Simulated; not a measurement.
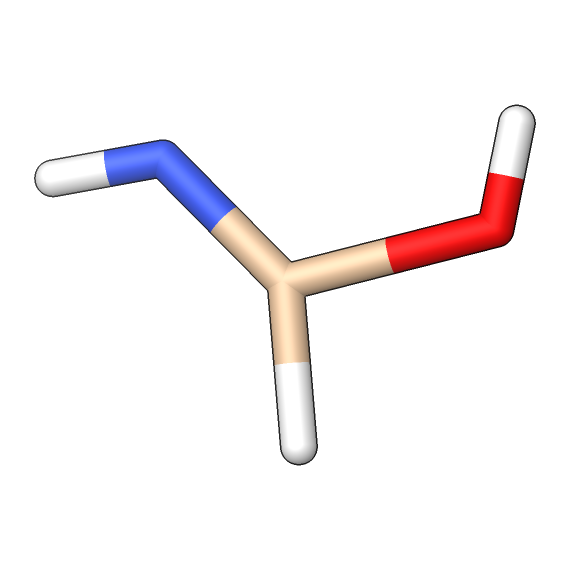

Simulated data, not a measurement (program: the program).

Rendered structure (stick style). Every bond is drawn as one stick, whatever its order. Colours: nitrogen blue, silicon light orange, oxygen red, hydrogen white.

Geometry: moved along internal coordinates away from the minimum.

Identify the structure.

Formula H3NOSi. As SMILES it reads `[H]/N=[SiH]/O`. It has no ring. Among its groups: Si–H bond, Si–O bond. All atoms lie on one plane. Coordination: 1 N bent; 1 Si trigonal planar; 1 O bent.

Run time: the PBE-D4/def2-TZVPP run behind this (6 atoms in its input) needed 1.6 s of wall time on 2 threads (processor not recorded). The program was a development build.
